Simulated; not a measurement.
(7,0) C nanotube: electronic bands.

Computed with an electronic-structure code: DFT PBE, plane waves, PAW; relaxation at a fixed period. Run with stretch 1.04, cutoff 420 eV, 1×1×14 k-mesh, Fermi-Dirac occupations, smearing width 0.05 eV, PAW set soft 2. Values taken over the cell's volume include its vacuum. The program's warnings: stress SCF threshold loose.

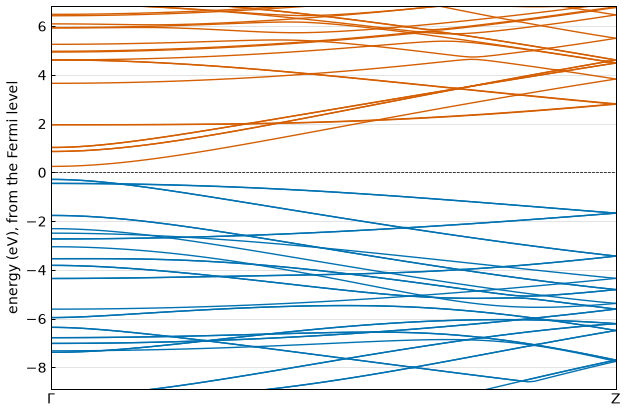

Electronic bands along the path; lines of filled and empty bands in two colours.

Question: What does this show?

The 112 valence electrons fill 56 bands exactly, which allows a gap. On this path the gap is direct, 0.53 eV, with the valence top at Γ and the conduction bottom at Γ.

Measured cost: 93 s on 4 threads of Arm Neoverse V1, shared host (relaxation of atoms and bands, PBE, C, 28 atoms, k-mesh 1×1×14, cutoff 420 eV).

[Hosts, paths, dates, database ids (printed as entryN), source tags and the programs' standing remarks are cut or masked in the printed files.]
